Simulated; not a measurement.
**CH4BrFZn: two geometries relaxed**

Aim: relax the geometries before and after the reaction (exchange4), and see whether they are two minima and how far apart in energy. Meant to form: Zn1–Br5, H4–F2; to break: Zn1–F2, H4–Br5. The start is a guess near the saddle point, from which both ends are pulled out.

Method: RKS PBE-D4/def2-SVP.

## (1) The structure to begin with

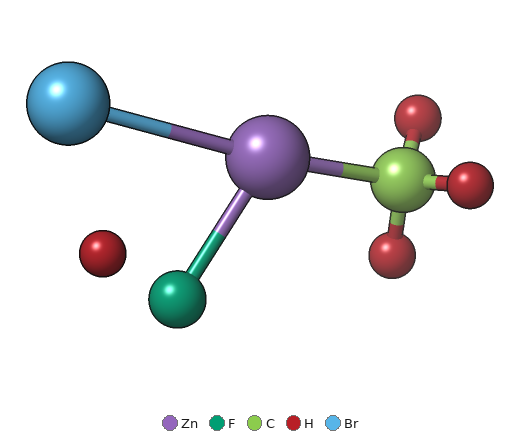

The starting structure, seen from a chosen angle (zinc purple, fluorine teal, carbon green, hydrogen red, bromine blue).

Coordinates:

```xyz
8

Zn    0.4792    0.0519   -0.3854
F    -1.3719    0.1191   -1.4349
C     0.2385    0.0574    1.5972
H    -0.8500   -0.0619   -2.4951
Br    1.0135   -0.3356   -3.1346
H    -0.8000   -0.2102    1.7448
H     0.4164    1.0405    2.0117
H     0.8744   -0.6612    2.0963
```

## (2) A restrained relaxation towards end A

Springs on the bonds that form and break draw the guess towards this end; the thresholds are loose.

input.yaml

```yaml
crystal:
  periodic: [false, false, false]
  atoms:
    - { symbol: Zn, position_ang: [0.4792, 0.0519, -0.3854] }
    - { symbol: F, position_ang: [-1.3719, 0.1191, -1.4349] }
    - { symbol: C, position_ang: [0.2385, 0.0574, 1.5972] }
    - { symbol: H, position_ang: [-0.85, -0.0619, -2.4951] }
    - { symbol: Br, position_ang: [1.0135, -0.3356, -3.1346] }
    - { symbol: H, position_ang: [-0.8, -0.2102, 1.7448] }
    - { symbol: H, position_ang: [0.4164, 1.0405, 2.0117] }
    - { symbol: H, position_ang: [0.8744, -0.6612, 2.0963] }
basis:
  gaussian: { orbitals: def2-SVP }
hamiltonian:
  xc: pbe
  dispersion: d4
relax:
  f_tol: 0.15
  max_steps: 25
  restrain:
    - { distance: [0, 4], at: 3.72, k: 30.0 }
    - { distance: [3, 1], at: 2.18, k: 30.0 }
    - { distance: [0, 1], at: 1.79, k: 30.0 }
    - { distance: [3, 4], at: 1.51, k: 30.0 }
output:
  orbitals: {}
```

The run is started by

```
$ dft run input.yaml --threads 2 --pin off --max-ram 3072MiB --backend cpu --events-out ev --progress --plain --runs-dir out
```

Output (excerpt; [...] marks lines left out):

```text
Warning: RAYON_NUM_THREADS=2 ignored (pool sized by the plan → 2); use --threads N
[...]
Functional definition: PBE
[...]
1241 factors; their error is unknown
[...]
mean field -122245.59583673 eV, -4492.4427859589 hartree, gradient 3.8e-5 eV, S^2 0.000000; 0 other end points of the search recorded, 0 dependent functions left out
[...]
reference -122245.59588111 eV, -4492.4427875898 hartree; 42, 42 occupied and 69, 69 virtual orbitals, 1241 factors
relax step   1: F+E_penalty+E_count = -122245.72367457 eV  Δ(F+E_penalty+E_count) = +0.000e0 eV  max|allowed force component| = 2.336e0 eV/Å  E_restraint = 31.65904465 eV  max|allowed force component, restraints' pulls added| = 2.900e1 eV/Å  Δτ_max = 0.0000 Å  (28 SCF iters, accepted)
[...]
relax step   4: F+E_penalty+E_count = -122244.98950379 eV  Δ(F+E_penalty+E_count) = -5.369e-2 eV  max|allowed force component| = 2.810e0 eV/Å  E_restraint = 0.49882009 eV  max|allowed force component, restraints' pulls added| = 4.068e0 eV/Å  Δτ_max = 0.1946 Å  (35 SCF iters, accepted)
[...]
relax step   7: F+E_penalty+E_count = -122245.72750168 eV  Δ(F+E_penalty+E_count) = -1.372e-1 eV  max|allowed force component| = 7.995e-1 eV/Å  E_restraint = 0.01290294 eV  max|allowed force component, restraints' pulls added| = 5.491e-1 eV/Å  Δτ_max = 0.2000 Å  (28 SCF iters, accepted)
[...]
relax step  12: F+E_penalty+E_count = -122245.82889947 eV  Δ(F+E_penalty+E_count) = -1.612e-3 eV  max|allowed force component| = 8.299e-1 eV/Å  E_restraint = 0.01146112 eV  max|allowed force component, restraints' pulls added| = 7.623e-2 eV/Å  Δτ_max = 0.0984 Å  (28 SCF iters, accepted)
  distance Zn 0 - Br 4 = 3.7192 Å
  distance H 3 - F 1 = 2.1720 Å
  distance Zn 0 - F 1 = 1.7858 Å
  distance H 3 - Br 4 = 1.4839 Å
1241 factors; their error is unknown
mean field -122245.71299239 eV, -4492.4470913499 hartree, gradient 9.7e-6 eV, S^2 0.000000; 1 other end points of the search recorded, 0 dependent functions left out
[...]
reference -122245.71304050 eV, -4492.4470931182 hartree; 42, 42 occupied and 69, 69 virtual orbitals, 1241 factors
Total energy: -122245.82894758 eV, -4492.4513526248 hartree
Atom 0 at    -0.752357     0.183460    -0.021429 Å, force    -0.017462     0.005772    -0.122182 eV/Å
Atom 1 at    -1.751791     0.342864    -1.492787 Å, force     0.319429    -0.085748    -0.115917 eV/Å
Atom 2 at     0.219495     0.044149     1.632405 Å, force    -0.028452    -0.034533     0.012441 eV/Å
Atom 3 at    -0.189786    -0.123579    -2.928076 Å, force     0.555453    -0.136846     0.139363 eV/Å
Atom 4 at     1.237846    -0.494805    -3.089291 Å, force    -0.829899     0.219862     0.150554 eV/Å
Atom 5 at    -0.459447    -0.292461     2.443858 Å, force     0.045459     0.013479    -0.038692 eV/Å
Atom 6 at     0.647019     1.026505     1.917293 Å, force    -0.007213    -0.007054    -0.014347 eV/Å
Atom 7 at     1.049121    -0.686132     1.538026 Å, force    -0.037314     0.025069    -0.011219 eV/Å
Dipole moment:     0.026083     0.024586     0.511420 e Å
```

Run time: 23 s. Hardware: 2 threads of Arm Neoverse V2, shared host; peak memory 0.16 GiB.

The steps of the relaxation:

| step | energy from step 1 (eV) | largest force component (eV/Å) |
| --- | --- | --- |
| 1 | 0.0000 | 2.3362 |
| 2 | 0.6124 | 2.3563 |
| 3 | 0.7879 | 3.3185 |
| 4 | 0.7342 | 2.8101 |
| 5 | 0.3410 | 0.8609 |
| 6 | 0.1334 | 0.7215 |
| 7 | -0.0038 | 0.7995 |
| 8 | -0.0761 | 0.7793 |
| 9 | -0.0901 | 0.7615 |
| 10x | -0.0910 | 0.7609 |
| 11 | -0.1036 | 0.7697 |
| 12 | -0.1052 | 0.8299 |

Step 1 is the start. 1 step was tried and not accepted (marked x). Energies and forces in the table leave out the springs, which the log lists apart; the run stops on the force with the springs' pull added.

After: Bond lengths: Zn1–F2 1.786 Å, Zn1–C3 1.923 Å, H4–Br5 1.484 Å, C3–H6 1.110 Å, C3–H7 1.109 Å, C3–H8 1.109 Å. Angles: F2–Zn1–C3 176.1°, Zn1–C3–H6 110.0°, Zn1–C3–H7 110.6°, Zn1–C3–H8 110.6°, H6–C3–H7 108.5°, H6–C3–H8 108.7°, H7–C3–H8 108.5°.

Pairs that crossed the distance rule for bonds on the way: came closer H4–Br5; moved apart Zn1–Br5.

## (3) End point A

It starts where the restrained run ended.

input.yaml

```yaml
crystal:
  periodic: [false, false, false]
  atoms:
    - { symbol: Zn, position_ang: [-0.752357, 0.18346, -0.021429] }
    - { symbol: F, position_ang: [-1.751791, 0.342864, -1.492787] }
    - { symbol: C, position_ang: [0.219495, 0.044149, 1.632405] }
    - { symbol: H, position_ang: [-0.189786, -0.123579, -2.928076] }
    - { symbol: Br, position_ang: [1.237846, -0.494805, -3.089291] }
    - { symbol: H, position_ang: [-0.459447, -0.292461, 2.443858] }
    - { symbol: H, position_ang: [0.647019, 1.026505, 1.917293] }
    - { symbol: H, position_ang: [1.049121, -0.686132, 1.538026] }
basis:
  gaussian: { orbitals: def2-SVP }
hamiltonian:
  xc: pbe
  dispersion: d4
relax:
  f_tol: 0.03
  max_steps: 50
output:
  orbitals: {}
```

The run is started by

```
$ dft run input.yaml --threads 2 --pin off --max-ram 3072MiB --backend cpu --events-out ev --progress --plain --runs-dir out
```

Output (excerpt; [...] marks lines left out):

```text
Warning: RAYON_NUM_THREADS=2 ignored (pool sized by the plan → 2); use --threads N
[...]
[... 1 set-up line as earlier in the session ...]
[...]
1241 factors; their error is unknown
[...]
mean field -122245.71298337 eV, -4492.4470910185 hartree, gradient 1.2e-5 eV, S^2 0.000000; 0 other end points of the search recorded, 0 dependent functions left out
[...]
reference -122245.71303158 eV, -4492.4470927902 hartree; 42, 42 occupied and 69, 69 virtual orbitals, 1241 factors
relax step   1: F+E_penalty+E_count = -122245.82889045 eV  Δ(F+E_penalty+E_count) = +0.000e0 eV  max|allowed force component| = 8.298e-1 eV/Å  Δτ_max = 0.0000 Å  (27 SCF iters, accepted)
[...]
relax step   4: F+E_penalty+E_count = -122246.04507308 eV  Δ(F+E_penalty+E_count) = -3.214e-2 eV  max|allowed force component| = 4.156e-1 eV/Å  Δτ_max = 0.1115 Å  (28 SCF iters, accepted)
[...]
reference -122246.51454051 eV, -4492.4765477001 hartree; 42, 42 occupied and 69, 69 virtual orbitals, 1241 factors
Total energy: -122246.64784590 eV, -4492.4814465829 hartree
Atom 0 at     0.369093    -0.133080    -0.464575 Å, force     0.004601    -0.002747     0.009847 eV/Å
Atom 1 at    -1.554213     0.332582    -1.552864 Å, force    -0.005798     0.002105     0.001320 eV/Å
Atom 2 at     0.296862     0.012933     1.467340 Å, force    -0.006112     0.002239     0.000318 eV/Å
Atom 3 at    -1.018831     0.129102    -2.334669 Å, force    -0.000755     0.001116    -0.005142 eV/Å
Atom 4 at     1.069150    -0.475763    -2.674742 Å, force     0.002632    -0.001180    -0.003759 eV/Å
Atom 5 at    -0.693107    -0.320699     1.837645 Å, force     0.002044    -0.001921    -0.000944 eV/Å
Atom 6 at     0.449280     1.064855     1.782353 Å, force     0.000984     0.001225    -0.001605 eV/Å
Atom 7 at     1.081866    -0.609929     1.939512 Å, force     0.002404    -0.000836    -0.000035 eV/Å
Dipole moment:    -0.085806     0.038705     0.207242 e Å
```

Wall time 29 s (2 threads of Arm Neoverse V2, shared host); peak memory 0.17 GiB.

Step by step:

| step | energy from step 1 (eV) | largest force component (eV/Å) |
| --- | --- | --- |
| 1 | 0.0000 | 0.8298 |
| 2 | -0.1288 | 0.2996 |
| 3 | -0.1840 | 0.6976 |
| 4 | -0.2162 | 0.4156 |
| 5 | -0.2616 | 0.2566 |
| 6 | -0.3378 | 0.8754 |
| 7 | -0.3507 | 2.9733 |
| 8 | -0.6799 | 0.8257 |
| 9 | -0.7619 | 0.5633 |
| 10 | -0.7757 | 0.4777 |
| 11 | -0.7958 | 0.6875 |
| 12 | -0.8082 | 0.2844 |
| 13 | -0.8105 | 0.2524 |
| 14 | -0.8176 | 0.0828 |
| 15 | -0.8189 | 0.0098 |

Step 1 is the start.

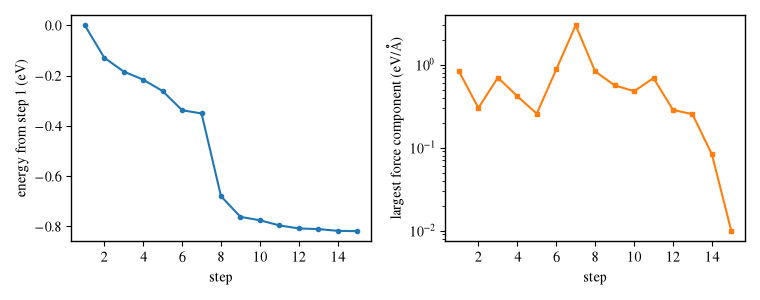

Energy and largest force along the relaxation.

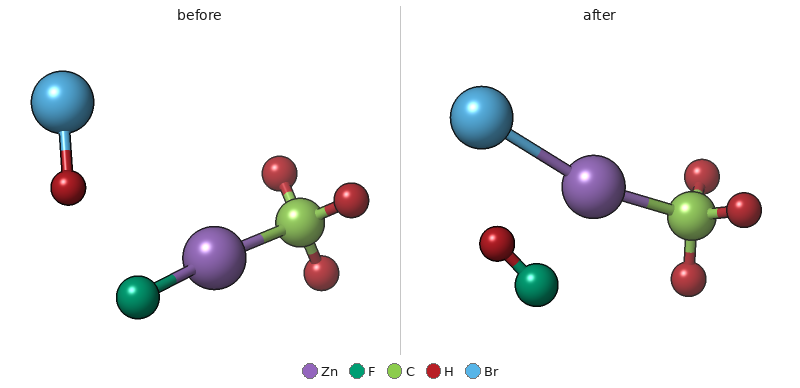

Before and after, at one scale.

After: Bond lengths: Zn1–C3 1.939 Å, F2–H4 0.969 Å, Zn1–Br5 2.344 Å, C3–H6 1.108 Å, C3–H7 1.109 Å, C3–H8 1.108 Å. Angles: Zn1–C3–H6 110.1°, Zn1–C3–H7 110.5°, Zn1–C3–H8 110.9°, H6–C3–H7 108.3°, H6–C3–H8 108.7°, H7–C3–H8 108.4°, C3–Zn1–Br5 164.1°.

Pairs that crossed the distance rule for bonds on the way: came closer Zn1–Br5, F2–H4; moved apart Zn1–F2, H4–Br5.

(Continued in part 2 of 2.)
